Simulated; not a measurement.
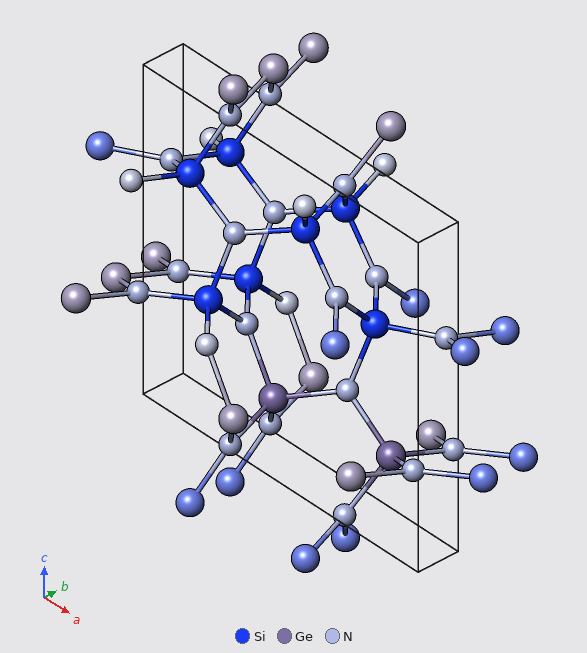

An orthographic ball-and-stick view of the structure, slightly off an axis. Thin lines show the conventional unit cell, with boundary atoms drawn in all their periodic places. Bonds that leave the box are completed with the atoms at their other ends, in fainter colours.

Si2GeN4, space group Pm (No. 6), a = 7.727 Å, b = 2.962 Å, c = 7.751 Å, α = 90.00°, β = 119.69°, γ = 90.00°. Starting structure: a structure type filled with these elements by a generator (whether the compound takes this form wasn't checked). Earlier steps of the study, as a rule a relaxation of our own, may have changed the cell and positions, so they can lie some per cent off the listed ones. The program was used for an electronic-structure calculation on it.

This one geometry was computed with an electronic-structure code (DFT, plane waves, PAW) at five levels of theory: HSE06, PBE with spin-orbit coupling, r2SCAN, PBE and PBE0. It was relaxed beforehand with r2SCAN.

> Which level gives the highest pressure at this volume, and what does that say about its equilibrium volume?

Highest: PBE with spin-orbit coupling (5.9 GPa) and PBE (6.0 GPa), which points to the largest equilibrium volume. Lowest, with the smallest volume: HSE06 (-0.6 GPa) and PBE0 (-0.8 GPa). Levels within 0.5 GPa of each other can't be told apart.

> How does the band gap change with the level of theory?

PBE with spin-orbit coupling: a gap of 3.74 eV, indirect; PBE: a gap of 3.74 eV, indirect; r2SCAN: a gap of 4.27 eV, indirect; HSE06: a gap of 5.26 eV, indirect; PBE0: a gap of 6.01 eV, indirect.

> Collect the results in a table.

| level | cutoff (eV) | k-mesh of the run's cell | gap (eV) | pressure (GPa) |
| --- | --- | --- | --- | --- |
| HSE06 | 420 | 2×6×2 | 5.26 | -0.6 |
| PBE with spin-orbit coupling | 420 | 4×8×4 | 3.74 | 5.9 |
| r2SCAN | 500 | 4×8×4 | 4.27 | 0.0 |
| PBE | 420 | 4×8×4 | 3.74 | 6.0 |
| PBE0 | 420 | 2×6×2 | 6.01 | -0.8 |

Gaps are taken on the k-mesh, the band path or extra points of each run.

Run times: 5 timed runs behind this (inputs of 14 atoms) needed 2.3 to 31 s of wall time each (median 5.3 s), on one NVIDIA H100 GPU, with 2 threads of AMD EPYC 7R13 (Zen 3). Of these: PBE band structure, 2.3 s; r2SCAN single point, 3.3 s; PBE0 single point, 30 s; HSE06 single point, 31 s. The times give a sense of scale, and aren't a controlled comparison. The hosts were shared with other jobs. The program was a development build.
